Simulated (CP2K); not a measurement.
**PM6 run of C2H5FSi (SMILES F/C=C/[SiH3])**

Aim: the vertical singlet–triplet gap of C2H5FSi at PM6, from 2 runs. 

The results are computed with CP2K 2026.2.

2 further runs of the same task are left out: 1 that didn't finish, 1 set aside as unsound or not needed.

**1. Starting point**

C2H5FSi: 9 atoms, total charge 0, spin state singlet. SMILES: `F/C=C/[SiH3]`. Geometry: relaxed at PBE0-D4/def2-TZVP.

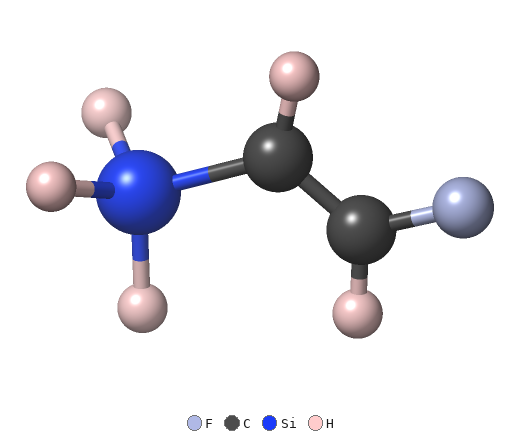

The structure, seen from a chosen angle (fluorine light blue, carbon dark grey, silicon blue, hydrogen pink).

**2. A single-point energy at PM6**

run.inp

```
&GLOBAL
  PROJECT run
  RUN_TYPE ENERGY
  PRINT_LEVEL MEDIUM
&END GLOBAL

&FORCE_EVAL
  METHOD QUICKSTEP
  &DFT
    &QS
      METHOD PM6
      EPS_DEFAULT 1.0E-10
      &SE
        &COULOMB
          CUTOFF [angstrom] 50
          RC_RANGE [angstrom] 0
        &END COULOMB
        &EXCHANGE
          CUTOFF [angstrom] 50
          RC_RANGE [angstrom] 0
        &END EXCHANGE
      &END SE
    &END QS
    &POISSON
      PERIODIC NONE
      POISSON_SOLVER ANALYTIC
    &END POISSON
    &SCF
      SCF_GUESS ATOMIC
      EPS_SCF 1.0E-06
      MAX_SCF 100
      ADDED_MOS 8
      &DIAGONALIZATION
        ALGORITHM STANDARD
      &END DIAGONALIZATION
      &MIXING
        METHOD DIRECT_P_MIXING
        ALPHA 0.4
      &END MIXING
    &END SCF
    &PRINT
      &MOMENTS
        PERIODIC F
        REFERENCE COM
        MAX_MOMENT 1
      &END MOMENTS
      &MO ON
        ENERGIES T
        OCCUPATION_NUMBERS T
        NDIGITS 6
        &EACH
          QS_SCF 0
        &END EACH
        ADD_LAST NUMERIC
      &END MO
      &HIRSHFELD OFF
      &END HIRSHFELD
    &END PRINT
  &END DFT
  &SUBSYS
    &CELL
      ABC 13.1 14.7 13.2
      PERIODIC NONE
    &END CELL
    &COORD
      F      4.998200     9.721250     7.106350
      C      5.679800     8.715350     6.551950
      C      5.921400     7.580250     7.184850
      Si     6.872200     6.215350     6.371050
      H      5.993900     8.959950     5.541850
      H      5.542000     7.478450     8.198550
      H      8.101800     5.894750     7.142750
      H      6.051400     4.978750     6.283650
      H      7.250600     6.652750     5.001450
    &END COORD
  &END SUBSYS
&END FORCE_EVAL
```

Command:

```bash
$ OMP_NUM_THREADS=1 cp2k.psmp run.inp > run.out
```

The program printed:

```text
CP2K| version string:                                       CP2K version 2026.2
[...]
 GLOBAL| Method name                                                        CP2K
[...]
 GLOBAL| Run type                                                         ENERGY
[...]
                             - Atoms:                                          9
[...]
                             - Spherical basis functions:                     26
[...]
 Number of electrons:                                                         24
[...]
     1 P_Mix/Diag. 0.40E+00    0.0     0.76920776       -26.0971556703 -2.61E+01
[...]
    17 DIIS/Diag.  0.50E-06    0.0     0.00000065       -31.4731715622 -2.72E-11
  *** SCF run converged in    17 steps ***
  Core-core repulsion energy [eV]:                           1332.91175455765983
  Core Hamiltonian energy [eV]:                             -1384.28404383463339
  Two-electron integral energy [eV]:                        -1610.11252657006867
  Electronic energy [eV]:                                   -2189.34030711966761
  Total energy [eV]:                                         -856.42855256200778
  Atomic reference energy [eV]:                               854.86094852332928
  Heat of formation [kcal/mol]:                               -36.14981077956813
[...]
 SE_DIPOLE| Moment [Debye]         -0.48737521       0.45098903       0.68140302
 SE_DIPOLE| Derivative [a.u.]       0.00000000       0.00000000       0.00000000
 ENERGY| Total FORCE_EVAL ( QS ) energy [hartree]            -31.473171562190153
[...]
```

Run time: 1.2 s. Hardware: 1 thread of Intel Xeon at 2.70GHz, shared host; peak memory 0.19 GiB.

**3. The triplet**

calc.inp

```
&FORCE_EVAL
  METHOD Quickstep
  &DFT
    MULTIPLICITY 3
    LSD T
    &QS
      METHOD PM6
      EPS_DEFAULT 1.0E-10
      &SE
        &COULOMB
          CUTOFF [angstrom] 50
          RC_RANGE [angstrom] 0
        &END
        &EXCHANGE
          CUTOFF [angstrom] 50
          RC_RANGE [angstrom] 0
        &END
      &END
    &END
    &POISSON
      PERIODIC NONE
      POISSON_SOLVER ANALYTIC
    &END
    &SCF
      SCF_GUESS ATOMIC
      EPS_SCF 1.0E-06
      MAX_SCF 100
      ADDED_MOS 8
      &DIAGONALIZATION
        ALGORITHM STANDARD
      &END
      &MIXING
        METHOD DIRECT_P_MIXING
        ALPHA 0.4
      &END
    &END
    &PRINT
      &MOMENTS
        PERIODIC F
        REFERENCE COM
        MAX_MOMENT 1
      &END
      &MO ON
        ENERGIES T
        OCCUPATION_NUMBERS T
        NDIGITS 6
        &EACH
          QS_SCF 0
        &END
        ADD_LAST NUMERIC
      &END
      &HIRSHFELD OFF
      &END
    &END
  &END
  &SUBSYS
    &CELL
      ABC 13.1 14.7 13.2
      PERIODIC NONE
    &END
    &COORD
      F      4.998200     9.721250     7.106350
      C      5.679800     8.715350     6.551950
      C      5.921400     7.580250     7.184850
      Si     6.872200     6.215350     6.371050
      H      5.993900     8.959950     5.541850
      H      5.542000     7.478450     8.198550
      H      8.101800     5.894750     7.142750
      H      6.051400     4.978750     6.283650
      H      7.250600     6.652750     5.001450
    &END
  &END
&END

&GLOBAL
  PROJECT calc
  RUN_TYPE ENERGY
  PRINT_LEVEL MEDIUM
&END
```

Command:

```bash
$ OMP_NUM_THREADS=1 cp2k.psmp calc.inp > calc.out
```

The program printed:

```text
CP2K| version string:                                       CP2K version 2026.2
[...]
 GLOBAL| Method name                                                        CP2K
[...]
 GLOBAL| Run type                                                         ENERGY
[...]
                             - Atoms:                                          9
[...]
                             - Spherical basis functions:                     26
[...]
 Number of electrons:                                                         13
[...]
     1 P_Mix/Diag. 0.40E+00    0.0     0.36929655       -26.0971556703 -2.61E+01
[...]
    17 DIIS/Diag.  0.18E-06    0.0     0.00000049       -31.3802541033 -1.97E-10
  *** SCF run converged in    17 steps ***
  Core-core repulsion energy [eV]:                           1332.91175455765983
  Core Hamiltonian energy [eV]:                             -1379.50663115727912
  Two-electron integral energy [eV]:                        -1614.61052664328327
  Electronic energy [eV]:                                   -2186.81189447892075
  Total energy [eV]:                                         -853.90013992126080
  Atomic reference energy [eV]:                               854.86094852332928
  Heat of formation [kcal/mol]:                                22.15677448077557
[...]
 SE_DIPOLE| Moment [Debye]         -0.69217493       1.23546269       0.33443578
 SE_DIPOLE| Derivative [a.u.]       0.00000000       0.00000000       0.00000000
 ENERGY| Total FORCE_EVAL ( QS ) energy [hartree]            -31.380254103303262
[...]
```

Wall time 1.3 s (1 thread of Intel Xeon at 2.70GHz, shared host); peak memory 0.19 GiB.

**4. Outcome**

Level: PM6.

```
                                        quantity           value
                           singlet: total energy    -31.47317 Eh
                          singlet: dipole moment          0.95 D
                            singlet: HOMO energy       -10.66 eV
                            singlet: LUMO energy         0.16 eV
                          singlet: HOMO–LUMO gap        10.82 eV
                      singlet: heat of formation  -36.1 kcal/mol
                           triplet: total energy    -31.38025 Eh
                          triplet: dipole moment          1.46 D
     triplet: HOMO energy (highest over α and β)        -8.34 eV
      triplet: LUMO energy (lowest over α and β)        -2.22 eV
                      triplet: heat of formation   22.2 kcal/mol
vertical energy of the triplet above the singlet        2.528 eV
```

In words: At this shape the triplet lies 2.53 eV (58 kcal/mol) above the singlet.
